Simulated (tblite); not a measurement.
## Frequency calculation of C2H3F3

System: C2H3F3, SMILES CC(F)(F)F.
Method: GFN2-xTB harmonic vibrations, gas phase (tblite 0.8.0).

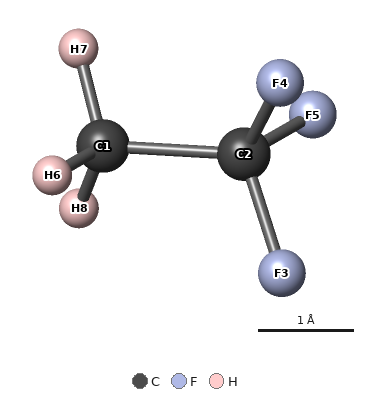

Figure 1. The input geometry (ball-and-stick view, seen at a tilt; atoms are numbered from 1 in the order of the input).

## The input
```
{"job": {"kind": "ir", "xc": "GFN2-xTB", "basis": "xTB"}, "charge": 0, "multiplicity": 1}
C      0.733154    -0.056259     0.864494
C      1.764699    -0.391306    -0.182618
F      1.467472    -1.517431    -0.849357
F      2.986181    -0.571779     0.342898
F      1.887844     0.575050    -1.105760
H      0.706549    -0.851843     1.604177
H      1.003057     0.882333     1.340850
H     -0.238428     0.037096     0.386887
```

The first line tells a small driver script what to run in tblite; the rest is the geometry in Å.

Launch command:
```bash
OMP_NUM_THREADS=1 python <driver script> task.json out
```

## What the program printed
```
mode    cm-1     km/mol
  1     157.8      0.00
  2     333.6      1.20
  3     333.8      1.21
  4     477.7      8.62
  5     477.9      8.64
  6     547.6     48.94
  7     813.1      8.67
  8     931.6     74.23
  9     932.1     74.20
 10    1141.1    283.48
 11    1141.5    283.69
 12    1200.7    187.77
 13    1378.4     61.09
 14    1438.9      8.01
 15    1439.1      7.98
 16    3057.6      0.03
 17    3062.8      1.36
 18    3063.1      1.37
ZPE 131.160  H(298)-E 147.148  G(298)-E 57.235 kJ/mol  S 301.57 J/(mol K)
```

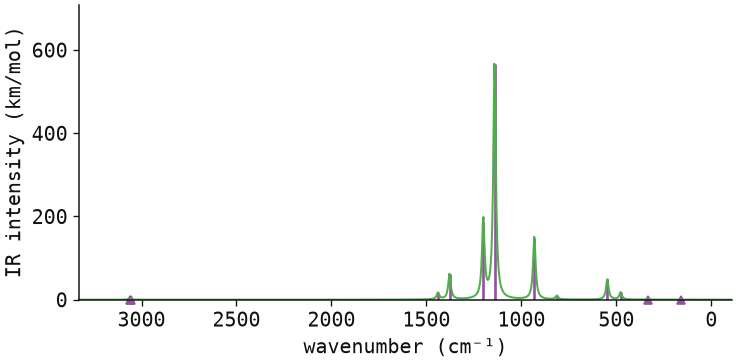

Figure 2. Harmonic infrared spectrum, unscaled: sticks (degenerate modes added up, dark ones marked on the axis) with a Lorentzian envelope of 16 cm⁻¹ full width, scaled to the tallest stick. 18 modes from 158 to 3063 cm⁻¹, none imaginary. The strongest line is at 1141 cm⁻¹ (567 km/mol).

## Results in brief

| quantity | value |
| --- | --- |
| outcome | converged |
| total energy | −544.8514 eV |
| zero-point energy | 31.3480 kcal/mol |
| hardware | 1 CPU thread, shared host |
| peak memory | 0.33 GiB |

Run time: the GFN2-xTB harmonic vibrations run behind this (8 atoms in its input) took 0.15 s of wall time on one thread of Arm Neoverse V1. The machine was shared, so the time is rough.
